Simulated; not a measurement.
# Yb$_{2}$Mo$_{2}$O$_{7}$: single-point calculation (part 1 of 4)

System: Yb$_{2}$Mo$_{2}$O$_{7}$ (Fd-3m, 22 atoms in the cell).
Method: DFT PBE+U, scalar-relativistic, plane waves, PAW, Ueff = 6 eV on Yb f; Ueff = 4.4 eV on Mo d, spin-polarised.

Figures and captions count atoms from 1; the log counts them from 0 in places.

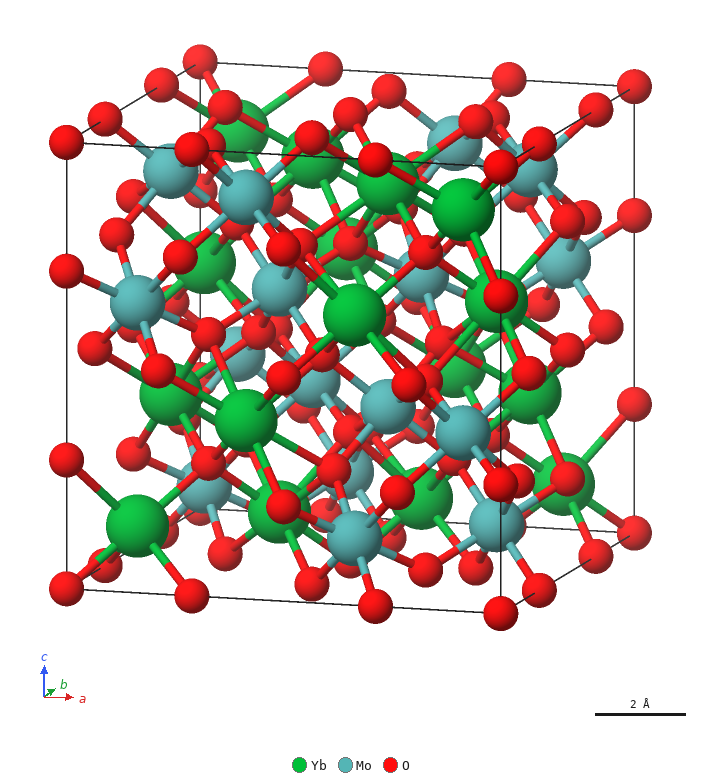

Fig. 1: The structure as given in the input (ball-and-stick view of the cell 4 times as large as that of the calculation, set on its symmetry axes, seen slightly off an axis). An atom can appear more than once, as a periodic image.

Input file
```yaml
crystal:
  lattice:
    - [0.0, 5.073, 5.073]
    - [5.073, 0.0, 5.073]
    - [5.073, 5.073, 0.0]
  atoms:
    - { symbol: Yb, position: [0.125, 0.125, 0.125] }
    - { symbol: Yb, position: [0.625, 0.125, 0.125] }
    - { symbol: Yb, position: [0.125, 0.125, 0.625] }
    - { symbol: Yb, position: [0.125, 0.625, 0.125] }
    - { symbol: Mo, position: [0.625, 0.625, 0.625], spin: 1.0 }
    - { symbol: Mo, position: [0.125, 0.625, 0.625], spin: 1.0 }
    - { symbol: Mo, position: [0.625, 0.625, 0.125], spin: 1.0 }
    - { symbol: Mo, position: [0.625, 0.125, 0.625], spin: 1.0 }
    - { symbol: O, position: [0.0, 0.0, 0.0] }
    - { symbol: O, position: [0.25, 0.25, 0.25] }
    - { symbol: O, position: [0.28853322, 0.28853322, 0.71146678] }
    - { symbol: O, position: [0.53853322, 0.53853322, 0.96146678] }
    - { symbol: O, position: [0.71146678, 0.28853322, 0.71146678] }
    - { symbol: O, position: [0.71146678, 0.28853322, 0.28853322] }
    - { symbol: O, position: [0.28853322, 0.71146678, 0.71146678] }
    - { symbol: O, position: [0.28853322, 0.71146678, 0.28853322] }
    - { symbol: O, position: [0.71146678, 0.71146678, 0.28853322] }
    - { symbol: O, position: [0.96146678, 0.53853322, 0.53853322] }
    - { symbol: O, position: [0.53853322, 0.96146678, 0.96146678] }
    - { symbol: O, position: [0.96146678, 0.96146678, 0.53853322] }
    - { symbol: O, position: [0.96146678, 0.53853322, 0.96146678] }
    - { symbol: O, position: [0.53853322, 0.96146678, 0.53853322] }
basis:
  ecutwfc: 420
  ecutrho_ratio: 4
kpoints:
  mp_grid: { grid: [3, 3, 3] }
hamiltonian:
  xc: pbe
  hubbard:
    sites:
      - { species: Yb, l: f, u_eff: 6.0 }
      - { species: Mo, l: d, u_eff: 4.4 }
scf:
  occupations: { method: gaussian, width: 0.05 }
output:
  forces: true
  stress: true
  eigenvalues: true
  populations: true
  hubbard: { sites: [{ species: Yb, l: f }, { species: Mo, l: d }] }
magnetization:
  spin_polarized: true
```

Run as:
```bash
dft run input.yaml --threads 8 --pin off --max-ram 22528MiB --backend cpu --events-out ev --progress --plain --runs-dir out
```

Log
```
Yb: projections on atomic orbitals take those of the free atom [Kr 4d10] 4f14 5s2 5p6 5d0 6s2, of charge +0.00 (hamiltonian.pseudopotentials.projection_atoms); the dataset's partial waves leave at most 1.5e-4 of an orbital's norm unspanned inside its sphere
Mo: projections on atomic orbitals take those of the free atom [Ar 3d10] 4s2 4p6 4d5 5s1, of charge +0.00 (hamiltonian.pseudopotentials.projection_atoms); the dataset's partial waves leave at most 6.0e-6 of an orbital's norm unspanned inside its sphere
O: projections on atomic orbitals take those of the free atom [He] 2s2 2p4, of charge +0.00 (hamiltonian.pseudopotentials.projection_atoms); the dataset's partial waves leave at most 1.9e-8 of an orbital's norm unspanned inside its sphere
Engine: dft, x86_64-unknown-linux-gnu
Pseudopotentials: kind: paw
Pseudopotential: Yb, paw, valence charge 24, recommended cutoff 420 eV (normal), Yb.paw
Pseudopotential: Mo, paw, valence charge 14, recommended cutoff 420 eV (normal), Mo.paw
Pseudopotential: O, paw, valence charge 6, recommended cutoff 420 eV (normal), O.paw
Functional definition: PBE
  parameter kappa = 0.804
  parameter beta = 0.06672455060314922
  exchange = pbe_x(kappa = kappa, mu = beta*pi^2/3)
  correlation = pbe_c(beta = beta)
Crystal: 22 atoms, lattice volume = 261.111 Å³
Basis set: ecut = 420 eV, 5029 PW (Γ), exchange–correlation on 96×96×96 points (8 copies of the dense FFT grid, shifted against one another)
Bands: 144, of which v1, the nominal top of the filled ones, is band 118 counted from 1 (117 counted from 0)
Symmetry: 48 space group operations
Space group: Fd-3m (ITA 227), of the structure as read, at distance tolerance 6.4e-5 Å
Magnetic group: BNS 227.128 (UNI 1630), of the structure as read, at distance tolerance 6.4e-5 Å
k-points: 4 of 27
Non-local potential: Yb, projectors of the file, l = 0: 3, l = 1: 2, l = 2: 2, l = 3: 3
Non-local potential: Mo, projectors of the file, l = 0: 3, l = 1: 2, l = 2: 2, l = 3: 1
Non-local potential: O, projectors of the file, l = 0: 2, l = 1: 2, l = 2: 1
PAW form: soft (Blöchl's): semilocal exchange-correlation on the pseudo side does not see the compensation charge
PAW one-centre angular grid: Yb, 590 points (default); XC on 64 Gauss nodes
PAW one-centre angular grid: Mo, 590 points (default); XC on 64 Gauss nodes
PAW one-centre angular grid: O, 110 points (default); XC on 64 Gauss nodes
Initial density: superposition of atomic densities (chi_scale 0.1, normalization cell, long waves kept (reshape's long-wave potential 0.47 eV rms))
Starting moments: Σ|m| = 4 μB on 4 of 22 sites
Initial wavefunctions: pseudopotential atomic-orbital guess
Functional: x = pbe(κ = 0.804, μ = 0.2195149727645171), c = pbe(β = 0.06672455060314922)
SCF iter   1: F=—  HF=-82961.607458 eV  |F-HF|=—  |Δ(HF+E_count)|=         —  Δρ=9.72e-2 (↑9.31e-2 ↓9.72e-2)  dr2=9.66e1  dr2_m=8.81e-1  M=6.155 μB ∫|m|=6.647 μB  β_m=0.30  ethr=3.10e-3  ⟨swp⟩=6.5  Hψ=4815  notcnv=0  defer=3
Mixer restart at iter 1: flushing history
preconditioner: auto → Kerker (q_TF=auto, 2.683 Å⁻¹)  [metal: Δε(μ)=0.011 eV  Ē_g=11.627 eV  σ=0.050 eV  W_gap=0.13  n_scr=64 (ndim 8)  ℏωp=32.2 eV  f_vac=0.000  D(μ)=44.25/eV (n_scr^D=724)]
spin=Collinear: Kerker preconditioning applied to the charge; magnetization (m = ρ↑ − ρ↓) channel mixes plain (no charge-response kernel on spin).
SCF iter   2: F=—  HF=-82949.298986 eV  |F-HF|=—  |Δ(HF+E_count)|=    1.23e1  Δρ=4.87e-2 (↑4.87e-2 ↓4.67e-2)  dr2=2.83e1  dr2_m=9.46e-1  M=6.524 μB ∫|m|=7.610 μB  β_m=0.40  ethr=3.10e-3  ⟨swp⟩=4.0  Hψ=2916  notcnv=0  defer=117
SCF iter   3: F=—  HF=-82945.297219 eV  |F-HF|=—  |Δ(HF+E_count)|=    4.00e0  Δρ=5.03e-2 (↑5.03e-2 ↓2.12e-2)  dr2=1.54e1  dr2_m=1.73e0  M=5.210 μB ∫|m|=9.725 μB  β_m=0.47  ethr=3.10e-3  ⟨swp⟩=3.2  Hψ=2324  notcnv=0  defer=131
SCF iter   4: F=—  HF=-82945.392120 eV  |F-HF|=—  |Δ(HF+E_count)|=   9.49e-2  Δρ=3.76e-2 (↑3.76e-2 ↓2.65e-2)  dr2=6.23e0  dr2_m=1.98e0  M=4.000 μB ∫|m|=10.954 μB  β_m=0.50  ethr=3.10e-3  ⟨swp⟩=2.9  Hψ=2316  notcnv=0  defer=136
SCF iter   5: F=—  HF=-82946.719575 eV  |F-HF|=—  |Δ(HF+E_count)|=    1.33e0  Δρ=2.88e-2 (↑2.88e-2 ↓9.19e-3)  dr2=6.86e0  dr2_m=4.77e-1  M=4.000 μB ∫|m|=11.926 μB  β_m=0.41  ethr=2.64e-3  ⟨swp⟩=2.5  Hψ=2124  notcnv=0  defer=131
SCF iter   6: F=—  HF=-82946.311919 eV  |F-HF|=—  |Δ(HF+E_count)|=   4.08e-1  Δρ=1.02e-2 (↑8.04e-3 ↓1.02e-2)  dr2=2.86e0  dr2_m=4.22e-2  M=4.000 μB ∫|m|=12.557 μB  β_m=0.65  ethr=2.64e-3  ⟨swp⟩=3.5  Hψ=2273  notcnv=0  defer=135
SCF iter   7: F=—  HF=-82946.015853 eV  |F-HF|=—  |Δ(HF+E_count)|=   2.96e-1  Δρ=1.23e-2 (↑6.62e-3 ↓1.23e-2)  dr2=1.16e0  dr2_m=1.62e-1  M=4.000 μB ∫|m|=13.063 μB  β_m=0.83  ethr=1.21e-3  ⟨swp⟩=4.4  Hψ=2325  notcnv=0  defer=136
SCF iter   8: F=—  HF=-82946.062216 eV  |F-HF|=—  |Δ(HF+E_count)|=   4.64e-2  Δρ=5.02e-3 (↑2.74e-3 ↓5.02e-3)  dr2=9.20e-2  dr2_m=2.03e-2  M=4.000 μB ∫|m|=12.843 μB  β_m=0.91  ethr=4.91e-4  ⟨swp⟩=4.2  Hψ=2358  notcnv=0  defer=149
SCF iter   9: F=—  HF=-82946.676071 eV  |F-HF|=—  |Δ(HF+E_count)|=         —  Δρ=8.51e-3 (↑8.51e-3 ↓5.75e-3)  dr2=1.56e-1  dr2_m=5.40e-2  M=4.000 μB ∫|m|=12.733 μB  β_m=1.00  ethr=3.90e-5  ⟨swp⟩=3.1  Hψ=2511  notcnv=0  defer=148
Mixer restart at iter 9: flushing history
SCF iter  10: F=—  HF=-82946.383302 eV  |F-HF|=—  |Δ(HF+E_count)|=   2.93e-1  Δρ=1.95e-3 (↑1.94e-3 ↓1.95e-3)  dr2=2.91e-2  dr2_m=3.48e-4  M=4.000 μB ∫|m|=12.714 μB  β_m=0.91  ethr=2.12e-5  ⟨swp⟩=4.4  Hψ=3481  notcnv=0  defer=134
SCF iter  11: F=—  HF=-82946.485078 eV  |F-HF|=—  |Δ(HF+E_count)|=   1.02e-1  Δρ=9.51e-3 (↑9.51e-3 ↓3.32e-3)  dr2=4.29e-1  dr2_m=2.47e-2  M=4.000 μB ∫|m|=12.417 μB  β_m=0.50  ethr=1.23e-5  ⟨swp⟩=4.5  Hψ=3409  notcnv=0  defer=134  recentre
SCF iter  12: F=—  HF=-82946.328635 eV  |F-HF|=—  |Δ(HF+E_count)|=   1.56e-1  Δρ=1.73e-3 (↑1.73e-3 ↓7.54e-4)  dr2=3.10e-2  dr2_m=1.77e-3  M=4.000 μB ∫|m|=12.594 μB  β_m=0.33  ethr=1.23e-5  ⟨swp⟩=4.0  Hψ=3082  notcnv=0  defer=134
SCF iter  13: F=—  HF=-82946.332993 eV  |F-HF|=—  |Δ(HF+E_count)|=   4.36e-3  Δρ=1.57e-3 (↑1.57e-3 ↓6.18e-4)  dr2=2.59e-2  dr2_m=1.39e-3  M=4.000 μB ∫|m|=12.502 μB  β_m=0.43  ethr=1.23e-5  ⟨swp⟩=2.2  Hψ=2091  notcnv=0  defer=134
Mixer restart at iter 13: flushing history
SCF iter  14: F=—  HF=-82936.831956 eV  |F-HF|=—  |Δ(HF+E_count)|=         —  Δρ=2.05e-3 (↑2.05e-3 ↓5.92e-4)  dr2=8.77e-3  dr2_m=3.00e-3  M=4.000 μB ∫|m|=12.528 μB  β_m=1.00  ethr=1.10e-5  ⟨swp⟩=4.5  Hψ=3119  notcnv=0  defer=134
Mixer restart at iter 14: flushing history
SCF iter  15: F=—  HF=-82946.334354 eV  |F-HF|=—  |Δ(HF+E_count)|=    9.50e0  Δρ=1.98e-3 (↑1.98e-3 ↓4.47e-4)  dr2=1.45e-2  dr2_m=1.80e-3  M=4.000 μB ∫|m|=12.405 μB  β_m=0.62  ethr=2.12e-5  ⟨swp⟩=3.4  Hψ=2030  notcnv=0  defer=133
SCF iter  16: F=—  HF=-82946.338049 eV  |F-HF|=—  |Δ(HF+E_count)|=   3.69e-3  Δρ=8.22e-4 (↑8.22e-4 ↓6.07e-4)  dr2=2.64e-3  dr2_m=4.40e-4  M=4.000 μB ∫|m|=12.413 μB  β_m=0.54  ethr=6.13e-6  ⟨swp⟩=3.0  Hψ=2351  notcnv=0  defer=133
SCF iter  17: F=—  HF=-82946.335987 eV  |F-HF|=—  |Δ(HF+E_count)|=   2.06e-3  Δρ=7.23e-4 (↑7.23e-4 ↓3.05e-4)  dr2=3.16e-3  dr2_m=3.69e-4  M=4.000 μB ∫|m|=12.383 μB  β_m=0.58  ethr=1.12e-6  ⟨swp⟩=3.0  Hψ=2644  notcnv=0  defer=133
SCF iter  18: F=—  HF=-82946.336517 eV  |F-HF|=—  |Δ(HF+E_count)|=   5.30e-4  Δρ=4.82e-4 (↑4.82e-4 ↓1.42e-4)  dr2=1.78e-3  dr2_m=1.17e-4  M=4.000 μB ∫|m|=12.368 μB  β_m=0.65  ethr=1.12e-6  ⟨swp⟩=2.2  Hψ=1991  notcnv=0  defer=133
SCF iter  19: F=—  HF=-82946.336574 eV  |F-HF|=—  |Δ(HF+E_count)|=   5.66e-5  Δρ=1.77e-4 (↑1.77e-4 ↓8.28e-5)  dr2=5.56e-4  dr2_m=1.26e-5  M=4.000 μB ∫|m|=12.350 μB  β_m=0.82  ethr=7.54e-7  ⟨swp⟩=2.1  Hψ=1732  notcnv=0  defer=133
SCF iter  20: F=—  HF=-82946.336517 eV  |F-HF|=—  |Δ(HF+E_count)|=   5.64e-5  Δρ=6.29e-5 (↑6.29e-5 ↓4.56e-5)  dr2=2.92e-5  dr2_m=3.04e-6  M=4.000 μB ∫|m|=12.344 μB  β_m=0.91  ethr=2.35e-7  ⟨swp⟩=2.2  Hψ=2080  notcnv=0  defer=133
SCF iter  21: F=—  HF=-82946.336551 eV  |F-HF|=—  |Δ(HF+E_count)|=   3.35e-5  Δρ=1.05e-4 (↑1.05e-4 ↓2.88e-5)  dr2=4.20e-5  dr2_m=5.40e-6  M=4.000 μB ∫|m|=12.352 μB  β_m=0.91  ethr=1.24e-8  ⟨swp⟩=2.8  Hψ=2195  notcnv=0  defer=133
SCF iter  22: F=—  HF=-82946.336591 eV  |F-HF|=—  |Δ(HF+E_count)|=   3.99e-5  Δρ=8.84e-5 (↑8.84e-5 ↓4.22e-5)  dr2=4.11e-5  dr2_m=2.80e-6  M=4.000 μB ∫|m|=12.359 μB  β_m=0.92  ethr=1.24e-8  ⟨swp⟩=3.0  Hψ=2260  notcnv=0  defer=133
SCF iter  23: F=—  HF=-82946.336603 eV  |F-HF|=—  |Δ(HF+E_count)|=   1.21e-5  Δρ=2.76e-5 (↑2.76e-5 ↓2.16e-5)  dr2=5.05e-6  dr2_m=3.54e-7  M=4.000 μB ∫|m|=12.366 μB  β_m=0.96  ethr=1.24e-8  ⟨swp⟩=3.0  Hψ=2786  notcnv=0  defer=133
SCF iter  24: F=—  HF=-82955.486531 eV  |F-HF|=—  |Δ(HF+E_count)|=         —  Δρ=2.13e-2 (↑2.13e-2 ↓8.33e-4)  dr2=3.90e-1  dr2_m=2.72e-1  M=4.000 μB ∫|m|=11.973 μB  β_m=1.00  ethr=2.14e-9  ⟨swp⟩=3.0  Hψ=2627  notcnv=0  defer=133
Mixer restart at iter 24: flushing history
SCF iter  25: F=—  HF=-82946.218895 eV  |F-HF|=—  |Δ(HF+E_count)|=    9.27e0  Δρ=6.75e-3 (↑6.75e-3 ↓3.69e-3)  dr2=1.78e-1  dr2_m=7.05e-3  M=4.000 μB ∫|m|=12.015 μB  β_m=0.96  ethr=2.12e-5  ⟨swp⟩=4.6  Hψ=3510  notcnv=0  defer=133
SCF iter  26: F=—  HF=-82947.050737 eV  |F-HF|=—  |Δ(HF+E_count)|=   8.32e-1  Δρ=1.77e-2 (↑1.77e-2 ↓8.29e-3)  dr2=1.51e0  dr2_m=6.07e-2  M=4.000 μB ∫|m|=11.534 μB  β_m=0.61  ethr=2.12e-5  ⟨swp⟩=4.8  Hψ=3800  notcnv=0  defer=136  recentre
SCF iter  27: F=—  HF=-82945.987911 eV  |F-HF|=—  |Δ(HF+E_count)|=    1.06e0  Δρ=8.60e-4 (↑8.60e-4 ↓7.24e-4)  dr2=2.34e-2  dr2_m=1.76e-4  M=4.000 μB ∫|m|=11.866 μB  β_m=0.81  ethr=2.12e-5  ⟨swp⟩=4.9  Hψ=3679  notcnv=0  defer=133
SCF iter  28: F=—  HF=-82945.982657 eV  |F-HF|=—  |Δ(HF+E_count)|=         —  Δρ=7.87e-4 (↑7.87e-4 ↓4.63e-4)  dr2=4.94e-3  dr2_m=1.97e-4  M=4.000 μB ∫|m|=11.875 μB  ethr=9.90e-6  ⟨swp⟩=2.0  Hψ=1846  notcnv=0  defer=136
Mixer restart at iter 28: flushing history
SCF iter  29: F=—  HF=-82946.336601 eV  |F-HF|=—  |Δ(HF+E_count)|=         —  Δρ=1.18e-5 (↑1.18e-5 ↓6.34e-6)  dr2=4.83e-7  dr2_m=1.37e-7  M=4.000 μB ∫|m|=12.368 μB  β_m=0.81  ethr=2.14e-9  ⟨swp⟩=4.4  Hψ=3367  notcnv=0  defer=132
SCF iter  30: F=—  HF=-82946.336602 eV  |F-HF|=—  |Δ(HF+E_count)|=   8.75e-7  Δρ=7.50e-6 (↑6.21e-6 ↓7.50e-6)  dr2=3.30e-7  dr2_m=3.67e-8  M=4.000 μB ∫|m|=12.367 μB  β_m=0.74  ethr=2.05e-10  ⟨swp⟩=3.0  Hψ=2902  notcnv=0  defer=132
SCF iter  31: F=—  HF=-82972.572867 eV  |F-HF|=—  |Δ(HF+E_count)|=         —  Δρ=9.09e-2 (↑9.09e-2 ↓8.89e-2)  dr2=4.94e-2  dr2_m=1.93e1  M=-11.046 μB ∫|m|=11.108 μB  β_m=1.00  ethr=1.40e-10  ⟨swp⟩=3.0  Hψ=2380  notcnv=0  defer=132
Mixer restart at iter 31: flushing history
SCF iter  32: F=—  HF=-82946.113595 eV  |F-HF|=—  |Δ(HF+E_count)|=    2.65e1  Δρ=9.57e-3 (↑9.57e-3 ↓8.18e-3)  dr2=3.79e-2  dr2_m=1.74e-1  M=-11.054 μB ∫|m|=11.490 μB  β_m=0.74  ethr=2.12e-5  ⟨swp⟩=5.5  Hψ=4065  notcnv=0  defer=109
SCF iter  33: F=—  HF=-82946.297203 eV  |F-HF|=—  |Δ(HF+E_count)|=   1.84e-1  Δρ=4.86e-3 (↑4.15e-3 ↓4.86e-3)  dr2=3.56e-2  dr2_m=4.05e-2  M=-10.976 μB ∫|m|=11.706 μB  β_m=0.83  ethr=1.61e-5  ⟨swp⟩=3.5  Hψ=2812  notcnv=0  defer=137
SCF iter  34: F=—  HF=-82946.372675 eV  |F-HF|=—  |Δ(HF+E_count)|=   7.55e-2  Δρ=4.40e-3 (↑4.40e-3 ↓2.46e-3)  dr2=5.96e-2  dr2_m=1.11e-2  M=-11.148 μB ∫|m|=12.022 μB  β_m=0.64  ethr=1.51e-5  ⟨swp⟩=3.5  Hψ=2895  notcnv=0  defer=137
SCF iter  35: F=—  HF=-82946.333863 eV  |F-HF|=—  |Δ(HF+E_count)|=   3.88e-2  Δρ=8.98e-4 (↑8.98e-4 ↓5.52e-4)  dr2=2.00e-3  dr2_m=1.05e-3  M=-11.057 μB ∫|m|=12.088 μB  β_m=0.68  ethr=1.51e-5  ⟨swp⟩=3.0  Hψ=2484  notcnv=0  defer=137
SCF iter  36: F=—  HF=-82946.334741 eV  |F-HF|=—  |Δ(HF+E_count)|=   8.78e-4  Δρ=5.29e-4 (↑5.29e-4 ↓4.71e-4)  dr2=1.02e-3  dr2_m=3.43e-4  M=-11.088 μB ∫|m|=12.163 μB  β_m=0.84  ethr=8.48e-7  ⟨swp⟩=2.2  Hψ=2230  notcnv=0  defer=137
SCF iter  37: F=—  HF=-82946.336268 eV  |F-HF|=—  |Δ(HF+E_count)|=   1.53e-3  Δρ=7.07e-4 (↑7.07e-4 ↓2.52e-4)  dr2=2.02e-3  dr2_m=2.63e-4  M=-11.131 μB ∫|m|=12.217 μB  β_m=0.90  ethr=4.33e-7  ⟨swp⟩=2.0  Hψ=1868  notcnv=0  defer=137
SCF iter  38: F=—  HF=-82946.338766 eV  |F-HF|=—  |Δ(HF+E_count)|=   2.50e-3  Δρ=5.80e-4 (↑5.80e-4 ↓2.63e-4)  dr2=2.89e-3  dr2_m=1.61e-4  M=-11.220 μB ∫|m|=12.297 μB  β_m=0.96  ethr=4.33e-7  ⟨swp⟩=3.0  Hψ=2646  notcnv=0  defer=137
SCF iter  39: F=—  HF=-82946.338589 eV  |F-HF|=—  |Δ(HF+E_count)|=   1.77e-4  Δρ=1.70e-4 (↑1.70e-4 ↓1.44e-4)  dr2=7.19e-4  dr2_m=9.23e-6  M=-11.257 μB ∫|m|=12.340 μB  β_m=0.98  ethr=4.33e-7  ⟨swp⟩=3.0  Hψ=2738  notcnv=0  defer=137
SCF iter  40: F=—  HF=-82946.338524 eV  |F-HF|=—  |Δ(HF+E_count)|=   6.52e-5  Δρ=1.20e-4 (↑1.20e-4 ↓1.13e-4)  dr2=9.05e-5  dr2_m=1.10e-6  M=-11.231 μB ∫|m|=12.321 μB  β_m=0.83  ethr=3.05e-7  ⟨swp⟩=2.0  Hψ=2009  notcnv=0  defer=137
SCF iter  41: F=—  HF=-82946.338509 eV  |F-HF|=—  |Δ(HF+E_count)|=   1.47e-5  Δρ=2.70e-5 (↑2.70e-5 ↓2.31e-5)  dr2=6.60e-6  dr2_m=4.20e-7  M=-11.228 μB ∫|m|=12.317 μB  β_m=0.92  ethr=3.84e-8  ⟨swp⟩=2.0  Hψ=2080  notcnv=0  defer=137
SCF iter  42: F=—  HF=-82946.338512 eV  |F-HF|=—  |Δ(HF+E_count)|=   3.36e-6  Δρ=1.03e-5 (↑1.03e-5 ↓6.90e-6)  dr2=6.83e-7  dr2_m=4.24e-8  M=-11.224 μB ∫|m|=12.315 μB  β_m=0.96  ethr=2.80e-9  ⟨swp⟩=3.0  Hψ=2684  notcnv=0  defer=137
SCF iter  43: F=—  HF=-82946.338513 eV  |F-HF|=—  |Δ(HF+E_count)|=   8.55e-7  Δρ=4.55e-6 (↑4.55e-6 ↓2.04e-6)  dr2=7.68e-8  dr2_m=1.25e-8  M=-11.223 μB ∫|m|=12.314 μB  β_m=0.98  ethr=2.89e-10  ⟨swp⟩=3.0  Hψ=2764  notcnv=0  defer=137
SCF iter  44: F=—  HF=-82955.414948 eV  |F-HF|=—  |Δ(HF+E_count)|=         —  Δρ=2.09e-2 (↑2.09e-2 ↓2.99e-3)  dr2=3.56e-1  dr2_m=2.72e-1  M=-10.584 μB ∫|m|=11.888 μB  β_m=1.00  ethr=3.26e-11  ⟨swp⟩=3.0  Hψ=2780  notcnv=0  defer=137
Mixer restart at iter 44: flushing history
SCF iter  45: F=—  HF=-82946.147623 eV  |F-HF|=—  |Δ(HF+E_count)|=    9.27e0  Δρ=6.41e-3 (↑6.41e-3 ↓3.78e-3)  dr2=1.65e-1  dr2_m=7.22e-3  M=-10.754 μB ∫|m|=11.973 μB  β_m=0.98  ethr=2.12e-5  ⟨swp⟩=5.2  Hψ=3456  notcnv=0  defer=137
SCF iter  46: F=—  HF=-82946.961248 eV  |F-HF|=—  |Δ(HF+E_count)|=   8.14e-1  Δρ=1.67e-2 (↑1.67e-2 ↓8.80e-3)  dr2=1.39e0  dr2_m=5.63e-2  M=-10.115 μB ∫|m|=11.506 μB  β_m=0.62  ethr=2.12e-5  ⟨swp⟩=4.6  Hψ=3787  notcnv=0  defer=137  recentre
SCF iter  47: F=—  HF=-82945.944795 eV  |F-HF|=—  |Δ(HF+E_count)|=    1.02e0  Δρ=7.26e-4 (↑7.03e-4 ↓7.26e-4)  dr2=1.71e-2  dr2_m=1.20e-4  M=-10.587 μB ∫|m|=11.841 μB  β_m=0.80  ethr=2.12e-5  ⟨swp⟩=4.6  Hψ=3819  notcnv=0  defer=137
```

The PBE+U single point behind this (22 atoms in its input) took 2.5 min on 8 threads of AMD EPYC 9R45 (Zen 5), with a peak memory of 3.6 GiB. The host was shared, and the program was a development build.
